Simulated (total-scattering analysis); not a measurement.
# Pair function of amorphous Zr

Amorphous Zr at 300 K, in a periodic box of 600 atoms; classical molecular dynamics, EAM Zr potential (Mendelev and Ackland, Philos. Mag. Lett. 87, 349 (2007)). The density is 6.41 g/cm³. All curves are averages over 8.0 ps. How it was made: 600 atoms placed at random at 6.06 g/cm³, melted at 2870 K for 8 ps, cooled at 100 K/ps. So fast a quench leaves no time for crystals.

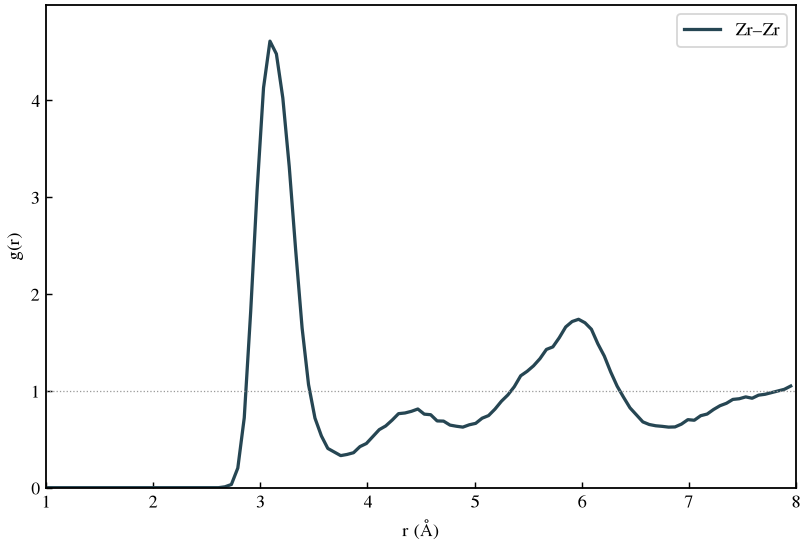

The Zr–Zr curve has its first peak at 3.11 Å and its first minimum at 3.78 Å. Counting up to there gives 10.93 Zr atoms around each Zr. g(r) doesn't fall to zero there (it stays at 0.35), so the count depends somewhat on where the shell is taken to end.

Unless a measurement is named, the values are calculated.

The run (LAMMPS, dynamics of 30927 steps in all, Zr, 600 atoms) took 40 s on 1 thread of Intel Xeon Platinum 8375C at 2.90GHz (Ice Lake), shared host.
